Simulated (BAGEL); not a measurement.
# C5H7N (2-methyl-1H-pyrrole): HF/3-21G (density fitting with cc-pvqz-jkfit)

Aim: the vertical ionisation energy of C5H7N (2-methyl-1H-pyrrole) at HF/3-21G (density fitting with cc-pvqz-jkfit), from 2 runs. 

The calculation is run with BAGEL 1.2.2.

2 further runs of the same task are left out: 1 that didn't finish, 1 set aside as unsound or not needed. Runs told in other sessions of the task aren't counted.

### Step 1. The structure to begin with

The species is C5H7N (13 atoms), meant as a singlet with charge 0. As SMILES, `Cc1ccc[nH]1`. The coordinates come from a PBE0-D4/def2-TZVP relaxation.

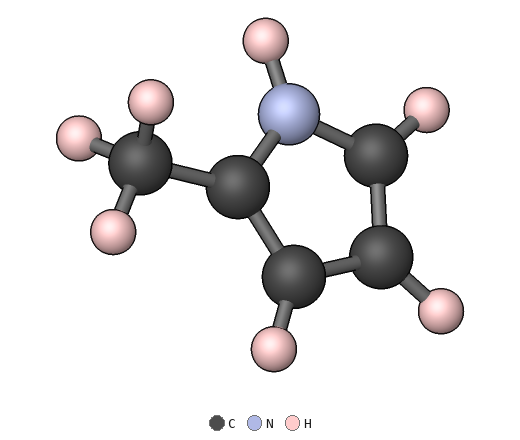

Viewed from a chosen angle; carbon dark grey, nitrogen light blue, hydrogen pink.

### Step 2. The energy at HF/3-21G (density fitting with cc-pvqz-jkfit)

Input file job.json:

```json
{ "bagel" : [

{
  "title" : "molecule",
  "basis" : "3-21g",
  "df_basis" : "cc-pvqz-jkfit",
  "angstrom" : true,
  "geometry" : [
    { "atom" : "C", "xyz" : [      -0.349910,      -0.743020,       1.739150 ] },
    { "atom" : "C", "xyz" : [      -0.027810,      -0.213960,       0.390360 ] },
    { "atom" : "C", "xyz" : [       0.946110,      -0.570620,      -0.509790 ] },
    { "atom" : "C", "xyz" : [       0.809510,       0.259290,      -1.651460 ] },
    { "atom" : "C", "xyz" : [      -0.244690,       1.100250,      -1.416530 ] },
    { "atom" : "N", "xyz" : [      -0.741230,       0.802960,      -0.178710 ] },
    { "atom" : "H", "xyz" : [       0.342250,      -1.545050,       1.995040 ] },
    { "atom" : "H", "xyz" : [      -1.364040,      -1.152820,       1.788600 ] },
    { "atom" : "H", "xyz" : [      -0.265600,       0.026450,       2.513510 ] },
    { "atom" : "H", "xyz" : [       1.678550,      -1.348750,      -0.358060 ] },
    { "atom" : "H", "xyz" : [       1.415820,       0.241350,      -2.543370 ] },
    { "atom" : "H", "xyz" : [      -0.678780,       1.878880,      -2.022560 ] },
    { "atom" : "H", "xyz" : [      -1.520190,       1.265030,       0.253820 ] }
  ]
},

{
  "title" : "hf"
},

{
  "title" : "print",
  "file" : "orbitals.molden",
  "orbitals" : true
}

]}
```

On the command line:

```sh
$ BAGEL_NUM_THREADS=1 BAGEL job.json > job.out
```

The program printed:

```text
* using 1 threads per process

  ===============================================================
  ===============================================================

  *** Geometry ***

  { "atom" : "C", "xyz" : [     -0.661234,     -1.404104,      3.286517 ] },
  { "atom" : "C", "xyz" : [     -0.052553,     -0.404326,      0.737673 ] },
  { "atom" : "C", "xyz" : [      1.787889,     -1.078316,     -0.963363 ] },
  { "atom" : "C", "xyz" : [      1.529752,      0.489987,     -3.120807 ] },
  { "atom" : "C", "xyz" : [     -0.462397,      2.079171,     -2.676854 ] },
  { "atom" : "N", "xyz" : [     -1.400722,      1.517374,     -0.337713 ] },
  { "atom" : "H", "xyz" : [      0.646759,     -2.919721,      3.770079 ] },
  { "atom" : "H", "xyz" : [     -2.577662,     -2.178514,      3.379964 ] },
  { "atom" : "H", "xyz" : [     -0.501911,      0.049983,      4.749846 ] },
  { "atom" : "H", "xyz" : [      3.172000,     -2.548768,     -0.676635 ] },
  { "atom" : "H", "xyz" : [      2.675512,      0.456085,     -4.806273 ] },
  { "atom" : "H", "xyz" : [     -1.282708,      3.550569,     -3.822084 ] },
  { "atom" : "H", "xyz" : [     -2.872743,      2.390560,      0.479650 ] },

  Number of auxiliary basis functions:      993

  Since a DF basis is specified, we compute 2- and 3-index integrals:
    o Being stored without compression. Storage requirement is 0.037 GB

  Number of basis functions:       68
  Number of electrons      :       44

    * METHOD: MOLECULE                             1.93

  *** RHF ***

  === Nuclear Repulsion ===
   222.8665590274

      * DIIS with orbital gradients will be used.

  === RHF iteration (3-21g) ===
      0       -246.36159713          0.01577137           0.24
      1       -246.46024821          0.00461688           0.23
      2       -246.46924979          0.00164266           0.23
      3       -246.47038622          0.00033052           0.23
      4       -246.47043195          0.00006386           0.23
      5       -246.47043532          0.00003266           0.23
      6       -246.47043577          0.00001089           0.23
      7       -246.47043594          0.00000398           0.23
      8       -246.47043596          0.00000090           0.23
      9       -246.47043596          0.00000040           0.23
     10       -246.47043596          0.00000020           0.23
     11       -246.47043596          0.00000006           0.23
     12       -246.47043596          0.00000002           0.23
     13       -246.47043596          0.00000001           0.23
    * SCF iteration converged.

    * Permanent dipole moment:
           (    0.618768,    -0.297576,    -0.456296) a.u.

    * METHOD: HF                                   3.72

    * METHOD: PRINT                                0.03

  ===============================================================
```

Run time: 6 s. Hardware: 1 thread of Arm Neoverse N1, shared host; peak memory 0.18 GiB.

### Step 3. The doublet cation at the same level

Input file calc.json:

```json
{ "bagel" : [

{
  "title" : "molecule",
  "basis" : "3-21g",
  "df_basis" : "cc-pvqz-jkfit",
  "angstrom" : true,
  "geometry" : [
    { "atom" : "C", "xyz" : [      -0.349910,      -0.743020,       1.739150 ] },
    { "atom" : "C", "xyz" : [      -0.027810,      -0.213960,       0.390360 ] },
    { "atom" : "C", "xyz" : [       0.946110,      -0.570620,      -0.509790 ] },
    { "atom" : "C", "xyz" : [       0.809510,       0.259290,      -1.651460 ] },
    { "atom" : "C", "xyz" : [      -0.244690,       1.100250,      -1.416530 ] },
    { "atom" : "N", "xyz" : [      -0.741230,       0.802960,      -0.178710 ] },
    { "atom" : "H", "xyz" : [       0.342250,      -1.545050,       1.995040 ] },
    { "atom" : "H", "xyz" : [      -1.364040,      -1.152820,       1.788600 ] },
    { "atom" : "H", "xyz" : [      -0.265600,       0.026450,       2.513510 ] },
    { "atom" : "H", "xyz" : [       1.678550,      -1.348750,      -0.358060 ] },
    { "atom" : "H", "xyz" : [       1.415820,       0.241350,      -2.543370 ] },
    { "atom" : "H", "xyz" : [      -0.678780,       1.878880,      -2.022560 ] },
    { "atom" : "H", "xyz" : [      -1.520190,       1.265030,       0.253820 ] }
  ]
},

{
  "title" : "uhf",
  "charge" : 1,
  "nopen" : 1
},

{
  "title" : "print",
  "file" : "orbitals.molden",
  "orbitals" : true
}

]}
```

On the command line:

```sh
$ BAGEL_NUM_THREADS=1 BAGEL calc.json > calc.out
```

The program printed:

```text
* using 1 threads per process

  ===============================================================
  ===============================================================

  *** Geometry ***

  { "atom" : "C", "xyz" : [     -0.661234,     -1.404104,      3.286517 ] },
  { "atom" : "C", "xyz" : [     -0.052553,     -0.404326,      0.737673 ] },
  { "atom" : "C", "xyz" : [      1.787889,     -1.078316,     -0.963363 ] },
  { "atom" : "C", "xyz" : [      1.529752,      0.489987,     -3.120807 ] },
  { "atom" : "C", "xyz" : [     -0.462397,      2.079171,     -2.676854 ] },
  { "atom" : "N", "xyz" : [     -1.400722,      1.517374,     -0.337713 ] },
  { "atom" : "H", "xyz" : [      0.646759,     -2.919721,      3.770079 ] },
  { "atom" : "H", "xyz" : [     -2.577662,     -2.178514,      3.379964 ] },
  { "atom" : "H", "xyz" : [     -0.501911,      0.049983,      4.749846 ] },
  { "atom" : "H", "xyz" : [      3.172000,     -2.548768,     -0.676635 ] },
  { "atom" : "H", "xyz" : [      2.675512,      0.456085,     -4.806273 ] },
  { "atom" : "H", "xyz" : [     -1.282708,      3.550569,     -3.822084 ] },
  { "atom" : "H", "xyz" : [     -2.872743,      2.390560,      0.479650 ] },

  Number of auxiliary basis functions:      993

  Since a DF basis is specified, we compute 2- and 3-index integrals:
    o Being stored without compression. Storage requirement is 0.037 GB

  Number of basis functions:       68
  Number of electrons      :       44

    * METHOD: MOLECULE                             1.92

  *** Open-shell HF ***

  === Nuclear Repulsion ===
   222.8665590274

      * DIIS with orbital gradients will be used.

  === UHF iteration (3-21g) ===
      0       -246.11794695          0.02825442           0.46
      1       -246.21452752          0.00870545           0.46
      2       -246.22388819          0.00316758           0.46
      3       -246.22563191          0.00102423           0.46
      4       -246.22634230          0.00034913           0.46
      5       -246.22655119          0.00023777           0.46
      6       -246.22674092          0.00015061           0.47
      7       -246.22681029          0.00012503           0.46
      8       -246.22686384          0.00011710           0.47
      9       -246.22690395          0.00011156           0.47
     10       -246.22697503          0.00010459           0.46
     11       -246.22719286          0.00006363           0.46
     12       -246.22722754          0.00003606           0.47
     13       -246.22724217          0.00001816           0.47
     14       -246.22724344          0.00002626           0.47
     15       -246.22724399          0.00002011           0.47
     16       -246.22724477          0.00000917           0.46
     17       -246.22724556          0.00000839           0.46
     18       -246.22724599          0.00000504           0.47
     19       -246.22724613          0.00000431           0.47
     20       -246.22724622          0.00000196           0.46
     21       -246.22724624          0.00000081           0.46
     22       -246.22724624          0.00000041           0.46
     23       -246.22724624          0.00000027           0.47
     24       -246.22724624          0.00000017           0.46
     25       -246.22724624          0.00000012           0.46
     26       -246.22724624          0.00000008           0.46
     27       -246.22724624          0.00000004           0.46
     28       -246.22724624          0.00000002           0.46
     29       -246.22724624          0.00000001           0.46
    * SCF iteration converged.

    * S^2 (UHF) is 0.8240

    * Permanent dipole moment:
           (    0.425106,    -0.328074,    -0.112314) a.u.

    * METHOD: UHF                                 14.39

    * METHOD: PRINT                                0.03

  ===============================================================
```

Run time: 17 s. Hardware: 1 thread of Arm Neoverse N1, shared host; peak memory 0.18 GiB.

### Step 4. What came out

Level: HF/3-21G (density fitting with cc-pvqz-jkfit).

| quantity | value |
| --- | --- |
| singlet C5H7N: total energy | -246.47044 Eh |
| singlet C5H7N: dipole moment | 2.10 D |
| singlet C5H7N: HOMO energy | -7.72 eV |
| singlet C5H7N: LUMO energy | 5.61 eV |
| singlet C5H7N: HOMO–LUMO gap | 13.34 eV |
| doublet cation: total energy | -246.22725 Eh |
| doublet cation: ⟨S²⟩ | 0.824 |
| vertical ionisation energy (to the doublet cation) | 6.618 eV |

Removing an electron at fixed nuclei costs 6.62 eV (638 kJ/mol). The negative HOMO energy of the first species, 7.72 eV, lies 1.11 eV above that difference.
